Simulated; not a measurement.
# Geometry relaxation, with input and output: YC3 (part 1 of 2)

- system: YC3 (P1, 8 atoms in the cell)
- method: DFT PBE, scalar-relativistic, plane waves, PAW

The structure was made by swapping elements on the sites of another compound; it need not be a known phase. The run did not end well. It belongs to a series of runs on one base structure; here: BiF3 (D0_3) type (Fm-3m, No. 225); cell x2, atoms moved at random (sigma 0.1 Å) and cell strained at random (1.5 %), then relaxed without symmetry. Figures and captions count atoms from 1; the log counts them from 0 in places.

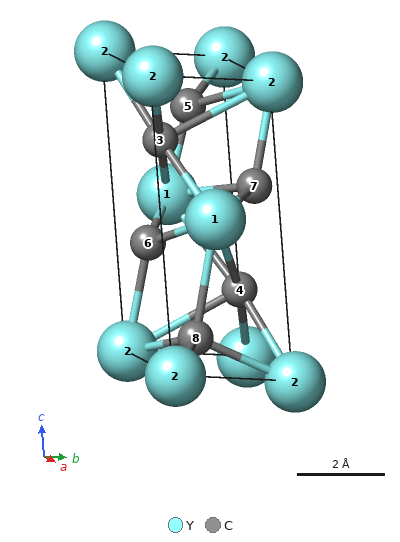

*The input geometry (ball-and-stick view of the cell of the calculation, set on other vectors, seen slightly off an axis; atoms are numbered from 1 in the order of the input).*

**Outcome**

```json
{"quantity": "outcome", "value": "stopped at the time limit"}
{"quantity": "space group (tolerance 0.01 Å)", "value": "P1 (1)"}
{"quantity": "final cell", "value": "a = 3.798 Å, b = 4.070 Å, c = 7.023 Å, α = 72.73°, β = 83.35°, γ = 62.76°"}
{"quantity": "hardware", "value": "1 thread of Arm Neoverse V1, 24 GiB of memory available, shared host"}
{"quantity": "wall time", "value": "6.7 min"}
{"quantity": "peak memory", "value": "0.8 GiB"}
```

**What went wrong**

The run was cut off by its time limit, so the output is incomplete.

**Input**
```yaml
crystal:
  lattice:
    - [-0.0160502018, -2.8968366872, -2.8507814636]
    - [-2.8499695986, -0.0383749443, -2.8284567211]
    - [2.9257613158, 2.9056541768, -5.694330215]
  atoms:
    - { symbol: "Y", position: [0.4603586821, 0.5317393868, 0.4721871049] }
    - { symbol: "Y", position: [1.0285489792, 0.9579178638, 0.0035790822] }
    - { symbol: C, position: [0.2411113349, 0.2558029508, 0.2522306821] }
    - { symbol: C, position: [0.7914003103, 0.751623612, 0.7370856719] }
    - { symbol: C, position: [0.6125843725, 0.5791658652, 0.1580896702] }
    - { symbol: C, position: [0.1512989146, 0.1408922852, 0.6142861892] }
    - { symbol: C, position: [0.8809794659, 0.9216422926, 0.3680709789] }
    - { symbol: C, position: [0.3337179405, 0.3612157437, 0.8944706206] }
basis:
  ecutwfc: 420
kpoints:
  mp_grid: { grid: [8, 8, 8] }
hamiltonian:
  xc: pbe
scf:
  occupations: { method: gaussian, width: 0.1 }
output:
  forces: true
  stress: true
  eigenvalues: true
relax:
  adjacent_minimum: "off"
  f_tol: 0.015
  max_steps: 120
  cell: { stress_tol: 0.15 }
```

Command:
```bash
dft run input.yaml --threads 1 --pin off --max-ram 2560MiB --backend cpu --events-out ev --progress --plain --runs-dir out
```

**Output**
```
Engine: dft, aarch64-unknown-linux-gnu
Pseudopotentials: kind: paw
Pseudopotential: Y, paw, valence charge 11, recommended cutoff 420 eV (normal), Y.paw
Pseudopotential: C, paw, valence charge 4, recommended cutoff 420 eV (normal), C.paw
Functional definition: PBE
  parameter kappa = 0.804
  parameter beta = 0.06672455060314922
  exchange = pbe_x(kappa = kappa, mu = beta*pi^2/3)
  correlation = pbe_c(beta = beta)
Crystal: 8 atoms, lattice volume = 94.136 Å³
Basis set: ecut = 420 eV, 1843 PW (Γ), exchange–correlation on 60×54×96 points (8 copies of the dense FFT grid, shifted against one another)
Bands: 31, of which v1, the nominal top of the filled ones, is band 23 counted from 1 (22 counted from 0)
Symmetry: 1 space group operations
Space group: P1 (ITA 1), of the structure as read, at distance tolerance 4.5e-5 Å
k-points: 260 of 512 (time reversal used)
Non-local potential: Y, projectors of the file, l = 0: 3, l = 1: 2, l = 2: 2, l = 3: 1
Non-local potential: C, projectors of the file, l = 0: 2, l = 1: 2, l = 2: 1
PAW form: soft (Blöchl's): semilocal exchange-correlation on the pseudo side does not see the compensation charge
PAW one-centre angular grid: Y, 590 points (default); XC on 64 Gauss nodes
PAW one-centre angular grid: C, 110 points (default); XC on 64 Gauss nodes
Initial density: superposition of atomic densities (neutral atoms: chi_scale 0, normalization atom), corrected by the library's trained network
Initial wavefunctions: pseudopotential atomic-orbital guess
Functional: x = pbe(κ = 0.804, μ = 0.2195149727645171), c = pbe(β = 0.06672455060314922)
SCF iter   1: F=—  HF=-9183.493131 eV  |F-HF|=—  |Δ(HF+E_count)|=         —  Δρ=1.80e-2  dr2=5.34e-1  ethr=1.77e-3  ⟨swp⟩=4.9  Hψ=30769  notcnv=0
preconditioner: auto → Kerker (q_TF=auto, 2.421 Å⁻¹)  [metal: Δε(μ)=0.000 eV  Ē_g=11.398 eV  σ=0.100 eV  W_gap=0.00  n_scr=28 (ndim 8)  ℏωp=24.8 eV  f_vac=0.000  D(μ)=4.46/eV (n_scr^D=36)]
SCF iter   2: F=—  HF=-9183.435491 eV  |F-HF|=—  |Δ(HF+E_count)|=   5.76e-2  Δρ=9.09e-3  dr2=1.39e-1  ethr=1.16e-3  ⟨swp⟩=1.0  Hψ=10140  notcnv=0
SCF iter   3: F=—  HF=-9183.415541 eV  |F-HF|=—  |Δ(HF+E_count)|=   2.00e-2  Δρ=8.56e-4  dr2=7.52e-4  ethr=3.03e-4  ⟨swp⟩=2.0  Hψ=9594  notcnv=0
SCF iter   4: F=—  HF=-9183.415479 eV  |F-HF|=—  |Δ(HF+E_count)|=   6.15e-5  Δρ=1.24e-4  dr2=1.94e-5  ethr=1.63e-6  ⟨swp⟩=2.0  Hψ=10694  notcnv=0
SCF iter   5: F=—  HF=-9183.415452 eV  |F-HF|=—  |Δ(HF+E_count)|=   2.74e-5  Δρ=3.34e-5  dr2=1.45e-6  ethr=4.21e-8  ⟨swp⟩=2.6  Hψ=13064  notcnv=0  defer=453
SCF iter   6: F=-9183.415452 eV  HF=-9183.415452 eV  |F-HF|=7.88e-9  |Δ(HF+E_count)|=   2.73e-8  Δρ=7.10e-6  dr2=5.59e-8  ethr=2.17e-10  ⟨swp⟩=7.3  Hψ=35761  notcnv=0
SCF 1 converged in 6 iterations: F = -9183.415452 eV  dr2 = 5.59e-8
  greatest PAW one-centre occupation: 0.993 electrons in one spin orbital (limit 2), on the Y atom at site 0 (counted from 0), in its partial waves of l = 0
relax step   1: F+E_penalty+E_count = -9183.41545201 eV  Δ(F+E_penalty+E_count) = +0.000e0 eV  max|allowed force component| = 3.484e0 eV/Å  Δτ_max = 0.0000 Å  P = +2.708 GPa  Ω = 94.136 Å³  (6 SCF iters, dr2 threshold 1.00e-7 eV, accepted)
Crystal: 8 atoms, lattice volume = 92.821 Å³
Basis set: ecut = 420 eV, 1825 PW (Γ), exchange–correlation on 60×54×96 points (8 copies of the dense FFT grid, shifted against one another)
Initial density: handed on by an earlier stage of this run
Initial wavefunctions: those handed on with the density
SCF iter   1: F=—  HF=-9185.083919 eV  |F-HF|=—  |Δ(HF+E_count)|=         —  Δρ=4.10e-2  dr2=5.46e0  ethr=3.10e-3  ⟨swp⟩=7.5  Hψ=37462  notcnv=0
preconditioner: auto → Kerker (q_TF=auto, 2.427 Å⁻¹)  [metal: Δε(μ)=0.002 eV  Ē_g=11.541 eV  σ=0.100 eV  W_gap=0.01  n_scr=26 (ndim 8)  ℏωp=25.0 eV  f_vac=0.000  D(μ)=4.25/eV (n_scr^D=34)]
SCF iter   2: F=—  HF=-9184.735123 eV  |F-HF|=—  |Δ(HF+E_count)|=   3.49e-1  Δρ=1.92e-2  dr2=1.40e0  ethr=3.10e-3  ⟨swp⟩=1.0  Hψ=10140  notcnv=0
SCF iter   3: F=—  HF=-9184.613022 eV  |F-HF|=—  |Δ(HF+E_count)|=   1.22e-1  Δρ=3.44e-3  dr2=9.97e-3  ethr=3.05e-3  ⟨swp⟩=1.8  Hψ=7856  notcnv=0
SCF iter   4: F=—  HF=-9184.610810 eV  |F-HF|=—  |Δ(HF+E_count)|=   2.21e-3  Δρ=7.78e-4  dr2=1.52e-3  ethr=2.17e-5  ⟨swp⟩=2.0  Hψ=11092  notcnv=0  defer=553
SCF iter   5: F=—  HF=-9184.610661 eV  |F-HF|=—  |Δ(HF+E_count)|=   1.49e-4  Δρ=2.57e-4  dr2=6.63e-5  ethr=3.30e-6  ⟨swp⟩=2.0  Hψ=12781  notcnv=0  defer=553
SCF iter   6: F=—  HF=-9184.610659 eV  |F-HF|=—  |Δ(HF+E_count)|=   2.33e-6  Δρ=5.12e-5  dr2=2.89e-6  ethr=1.44e-7  ⟨swp⟩=3.0  Hψ=13929  notcnv=0  defer=553
SCF iter   7: F=-9184.610659 eV  HF=-9184.610659 eV  |F-HF|=1.18e-8  |Δ(HF+E_count)|=   1.66e-8  Δρ=8.75e-6  dr2=7.18e-8  ethr=1.74e-9  ⟨swp⟩=9.0  Hψ=34005  notcnv=0
SCF 2 converged in 7 iterations: F = -9184.610659 eV  dr2 = 7.18e-8
relax step   2: F+E_penalty+E_count = -9184.61065865 eV  Δ(F+E_penalty+E_count) = -1.195e0 eV  max|allowed force component| = 1.759e0 eV/Å  Δτ_max = 0.1947 Å  P = -0.332 GPa  Ω = 92.821 Å³  energy of the carried Pulay correction = +2.267e-3 eV  (7 SCF iters, dr2 threshold 8.00e-7 eV, accepted)
Crystal: 8 atoms, lattice volume = 91.440 Å³
Basis set: ecut = 420 eV, 1793 PW (Γ), exchange–correlation on 60×54×96 points (8 copies of the dense FFT grid, shifted against one another)
SCF iter   1: F=—  HF=-9186.786312 eV  |F-HF|=—  |Δ(HF+E_count)|=         —  Δρ=3.72e-2  dr2=4.01e0  ethr=3.10e-3  ⟨swp⟩=7.8  Hψ=40762  notcnv=0
preconditioner: auto → Kerker (q_TF=auto, 2.433 Å⁻¹)  [metal: Δε(μ)=0.001 eV  Ē_g=11.886 eV  σ=0.100 eV  W_gap=0.01  n_scr=26 (ndim 8)  ℏωp=25.2 eV  f_vac=0.000  D(μ)=3.52/eV (n_scr^D=28)]
SCF iter   2: F=—  HF=-9186.496179 eV  |F-HF|=—  |Δ(HF+E_count)|=   2.90e-1  Δρ=1.79e-2  dr2=1.13e0  ethr=3.10e-3  ⟨swp⟩=1.0  Hψ=10140  notcnv=0  defer=2
SCF iter   3: F=—  HF=-9186.384646 eV  |F-HF|=—  |Δ(HF+E_count)|=   1.12e-1  Δρ=3.57e-3  dr2=9.49e-3  ethr=2.45e-3  ⟨swp⟩=2.0  Hψ=8564  notcnv=0  defer=2
SCF iter   4: F=—  HF=-9186.382465 eV  |F-HF|=—  |Δ(HF+E_count)|=   2.18e-3  Δρ=8.59e-4  dr2=2.78e-3  ethr=2.06e-5  ⟨swp⟩=2.0  Hψ=11379  notcnv=0  defer=507
SCF iter   5: F=—  HF=-9186.382218 eV  |F-HF|=—  |Δ(HF+E_count)|=   2.47e-4  Δρ=2.35e-4  dr2=5.98e-5  ethr=6.04e-6  ⟨swp⟩=1.0  Hψ=7518  notcnv=0  defer=507
SCF iter   6: F=—  HF=-9186.382218 eV  |F-HF|=—  |Δ(HF+E_count)|=   7.46e-8  Δρ=5.36e-5  dr2=4.34e-6  ethr=1.30e-7  ⟨swp⟩=2.3  Hψ=12180  notcnv=0  defer=514
SCF iter   7: F=-9186.382218 eV  HF=-9186.382218 eV  |F-HF|=2.21e-8  |Δ(HF+E_count)|=   7.87e-8  Δρ=7.91e-6  dr2=7.74e-8  ethr=1.74e-9  ⟨swp⟩=9.0  Hψ=34035  notcnv=0
SCF 3 converged in 7 iterations: F = -9186.382218 eV  dr2 = 7.74e-8
relax step   3: F+E_penalty+E_count = -9186.38221785 eV  Δ(F+E_penalty+E_count) = -1.772e0 eV  max|allowed force component| = 3.608e0 eV/Å  Δτ_max = 0.1958 Å  P = -1.679 GPa  Ω = 91.440 Å³  energy of the carried Pulay correction = +4.684e-3 eV  (7 SCF iters, dr2 threshold 8.00e-7 eV, accepted)
Crystal: 8 atoms, lattice volume = 89.593 Å³
Basis set: ecut = 420 eV, 1751 PW (Γ), exchange–correlation on 60×54×96 points (8 copies of the dense FFT grid, shifted against one another)
SCF iter   1: F=—  HF=-9189.647999 eV  |F-HF|=—  |Δ(HF+E_count)|=         —  Δρ=3.77e-2  dr2=3.14e0  ethr=3.10e-3  ⟨swp⟩=8.3  Hψ=39393  notcnv=0
preconditioner: auto → Kerker (q_TF=auto, 2.441 Å⁻¹)  [metal: Δε(μ)=0.003 eV  Ē_g=12.604 eV  σ=0.100 eV  W_gap=0.02  n_scr=26 (ndim 8)  ℏωp=25.4 eV  f_vac=0.000  D(μ)=2.71/eV (n_scr^D=22)]
SCF iter   2: F=—  HF=-9189.336711 eV  |F-HF|=—  |Δ(HF+E_count)|=   3.11e-1  Δρ=1.90e-2  dr2=1.04e0  ethr=3.10e-3  ⟨swp⟩=1.8  Hψ=10699  notcnv=0  defer=96
SCF iter   3: F=—  HF=-9189.196202 eV  |F-HF|=—  |Δ(HF+E_count)|=   1.41e-1  Δρ=5.30e-3  dr2=2.25e-2  ethr=2.26e-3  ⟨swp⟩=2.2  Hψ=9431  notcnv=0  defer=253
SCF iter   4: F=—  HF=-9189.192865 eV  |F-HF|=—  |Δ(HF+E_count)|=   3.34e-3  Δρ=1.84e-3  dr2=1.18e-2  ethr=4.89e-5  ⟨swp⟩=2.4  Hψ=12436  notcnv=0  defer=531
SCF iter   5: F=—  HF=-9189.191882 eV  |F-HF|=—  |Δ(HF+E_count)|=   9.83e-4  Δρ=5.44e-4  dr2=8.34e-4  ethr=2.57e-5  ⟨swp⟩=1.0  Hψ=7518  notcnv=0  defer=531
SCF iter   6: F=—  HF=-9189.191837 eV  |F-HF|=—  |Δ(HF+E_count)|=   4.56e-5  Δρ=9.34e-5  dr2=1.05e-5  ethr=1.81e-6  ⟨swp⟩=1.4  Hψ=9202  notcnv=0  defer=531
SCF iter   7: F=—  HF=-9189.191838 eV  |F-HF|=—  |Δ(HF+E_count)|=   7.35e-7  Δρ=2.91e-5  dr2=1.50e-6  ethr=2.29e-8  ⟨swp⟩=2.3  Hψ=11683  notcnv=0  defer=532
SCF iter   8: F=-9189.191837 eV  HF=-9189.191837 eV  |F-HF|=3.27e-8  |Δ(HF+E_count)|=   7.02e-8  Δρ=5.18e-6  dr2=5.52e-8  ethr=1.74e-9  ⟨swp⟩=9.7  Hψ=32012  notcnv=0
SCF 4 converged in 8 iterations: F = -9189.191837 eV  dr2 = 5.52e-8
relax step   4: F+E_penalty+E_count = -9189.19183741 eV  Δ(F+E_penalty+E_count) = -2.810e0 eV  max|allowed force component| = 5.026e0 eV/Å  Δτ_max = 0.1979 Å  P = +1.913 GPa  Ω = 89.593 Å³  energy of the carried Pulay correction = +7.972e-3 eV  (8 SCF iters, dr2 threshold 8.00e-7 eV, accepted)
Crystal: 8 atoms, lattice volume = 92.148 Å³
Basis set: ecut = 420 eV, 1811 PW (Γ), exchange–correlation on 60×54×96 points (8 copies of the dense FFT grid, shifted against one another)
SCF iter   1: F=—  HF=-9193.765855 eV  |F-HF|=—  |Δ(HF+E_count)|=         —  Δρ=4.20e-2  dr2=1.69e0  ethr=3.10e-3  ⟨swp⟩=9.3  Hψ=42045  notcnv=0  defer=2
preconditioner: auto → Kerker (q_TF=auto, 2.430 Å⁻¹)  [metal: Δε(μ)=0.010 eV  Ē_g=13.498 eV  σ=0.100 eV  W_gap=0.06  n_scr=26 (ndim 8)  ℏωp=25.1 eV  f_vac=0.000  D(μ)=2.23/eV (n_scr^D=16)]
SCF iter   2: F=—  HF=-9193.414102 eV  |F-HF|=—  |Δ(HF+E_count)|=   3.52e-1  Δρ=2.10e-2  dr2=4.58e-1  ethr=3.10e-3  ⟨swp⟩=2.0  Hψ=11321  notcnv=0  defer=647
SCF iter   3: F=—  HF=-9193.276488 eV  |F-HF|=—  |Δ(HF+E_count)|=   1.38e-1  Δρ=2.95e-3  dr2=1.38e-2  ethr=9.97e-4  ⟨swp⟩=2.0  Hψ=11913  notcnv=0  defer=803
SCF iter   4: F=—  HF=-9193.275518 eV  |F-HF|=—  |Δ(HF+E_count)|=   9.71e-4  Δρ=9.49e-4  dr2=1.05e-3  ethr=3.00e-5  ⟨swp⟩=2.7  Hψ=13085  notcnv=0  defer=803
SCF iter   5: F=—  HF=-9193.275401 eV  |F-HF|=—  |Δ(HF+E_count)|=   1.17e-4  Δρ=2.75e-4  dr2=1.52e-4  ethr=2.28e-6  ⟨swp⟩=2.7  Hψ=11136  notcnv=0  defer=803
SCF iter   6: F=—  HF=-9193.275402 eV  |F-HF|=—  |Δ(HF+E_count)|=   9.80e-7  Δρ=7.36e-5  dr2=1.13e-5  ethr=3.31e-7  ⟨swp⟩=2.3  Hψ=13470  notcnv=0  defer=803
SCF iter   7: F=—  HF=-9193.275402 eV  |F-HF|=—  |Δ(HF+E_count)|=   3.00e-8  Δρ=2.06e-5  dr2=1.02e-6  ethr=2.45e-8  ⟨swp⟩=2.7  Hψ=11642  notcnv=0  defer=803
SCF iter   8: F=-9193.275402 eV  HF=-9193.275402 eV  |F-HF|=1.65e-9  |Δ(HF+E_count)|=   1.39e-8  Δρ=5.52e-6  dr2=3.55e-8  ethr=1.74e-9  ⟨swp⟩=10.2  Hψ=36145  notcnv=0
SCF 5 converged in 8 iterations: F = -9193.275402 eV  dr2 = 3.55e-8
relax step   5: F+E_penalty+E_count = -9193.27540203 eV  Δ(F+E_penalty+E_count) = -4.084e0 eV  max|allowed force component| = 7.084e0 eV/Å  Δτ_max = 0.2000 Å  P = +3.323 GPa  Ω = 92.148 Å³  energy of the carried Pulay correction = +3.441e-3 eV  (8 SCF iters, dr2 threshold 8.00e-7 eV, accepted)
```

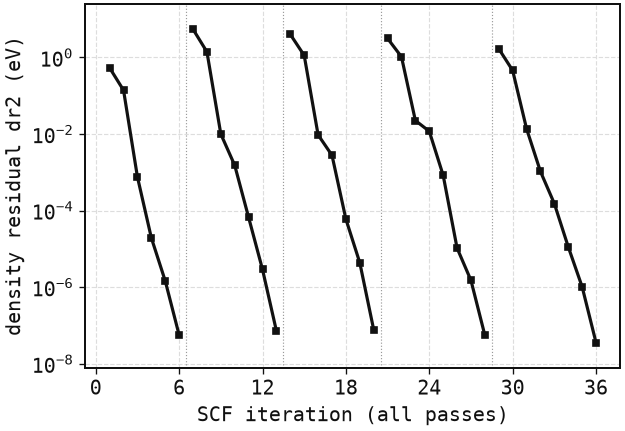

*Convergence of the self-consistent field: density residual dr2 against the SCF iteration. The dotted lines part the SCF passes of the relaxation: geometry steps, rejected trials and re-solves on a re-selected basis.*

The 5 passes take 6 to 8 iterations each, 36 in all.
